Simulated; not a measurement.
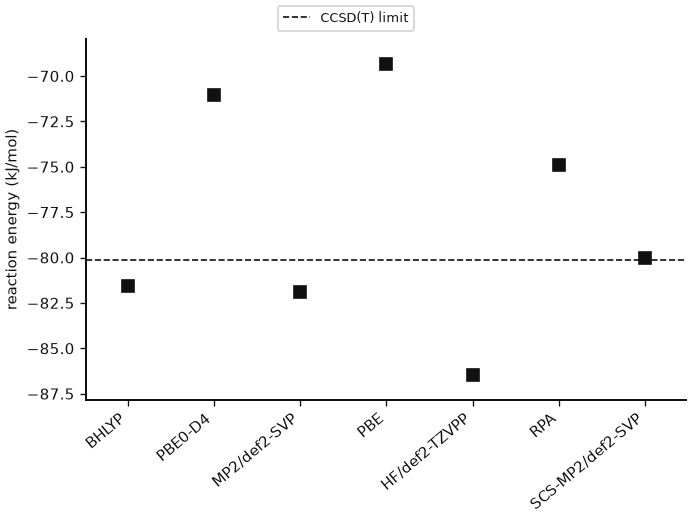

Electronic reaction energy of Si₂H₃Cl₂F (F[SiH2][SiH](Cl)Cl) + H₂Se ([SeH2]) → SiH₃SeF (F[SiH2][SeH]) + SiH₂Cl₂ (Cl[SiH2]Cl) (SMILES in brackets) at several levels (functionals in def2-TZVPP unless a basis is named), isolated molecules at PBE0-D4 triple-zeta geometries, minima by their frequencies, no zero-point or thermal terms. The line is frozen-core CCSD(T) at the basis limit (MP2 extrapolated from triple and quadruple zeta, plus CCSD(T) less MP2 in a smaller set). RPA holds a correlation term that converges slowly with the basis, so part of the distance to the limit is basis error. No dispersion term is added to BHLYP and PBE. The distance of MP2/def2-SVP and SCS-MP2/def2-SVP to the limit includes basis error.

> What do zero-point energy and temperature add?

Zero-point change 6.6 kJ/mol; at 298.15 K and 1 bar the CCSD(T) limit plus thermal terms gives an enthalpy of reaction of −77.4 and a free energy of −76.0 kJ/mol (harmonic PBE0-D4 modes, ideal gas).

> Give the values.

```csv
level,kJ/mol,less CCSD(T) limit
BHLYP,−81.5,−1.4
PBE0-D4,−71.1,9.1
MP2/def2-SVP,−81.9,−1.8
PBE,−69.3,10.8
HF/def2-TZVPP,−86.5,−6.3
RPA,−74.9,5.3
SCS-MP2/def2-SVP,−80.0,0.1
CCSD(T) limit,−80.1,0.0
```

Caveats: no scalar relativity up to krypton; outer-core shells are correlated without core-valence functions, which makes the correlated values less sure; one conformer of each flexible molecule.
